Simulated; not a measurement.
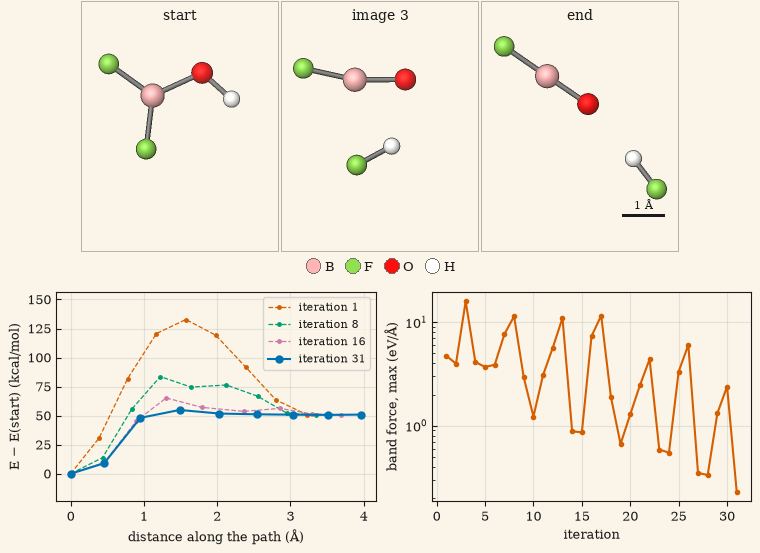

A search for the minimum-energy path of BHOF2 by the nudged elastic band. Images are numbered from 0 (start) to 8 (end). The plot follows the band through its iterations. Style: ball-and-stick. Shown face on.

Method: RKS PBE-D4/def2-TZVP. Settings: 7 movable images; climbing image.

Judge this run.

The result isn't final. The run hit its time limit after 31 iterations, unconverged. The largest component of the band force went from 4.7 to 0.23 eV/Å. The barrier read from it is provisional, though the highest image hardly moved in the last two iterations. The largest force component is 0.66 eV/Å at the start and 0.99 eV/Å at the end; unless such forces sit on atoms held in place, that end is no minimum, and the barrier measured from it can be far off. The first iteration put the highest image at 132.7 kcal/mol. Forward barrier 54.9 kcal/mol, backward barrier 4.0 kcal/mol, with image 3 at the top; the reaction energy is +50.9 kcal/mol.

Cost: 5.4 min on 2 threads of Intel Xeon Platinum 8259CL @ 2.50GHz, on a shared host.
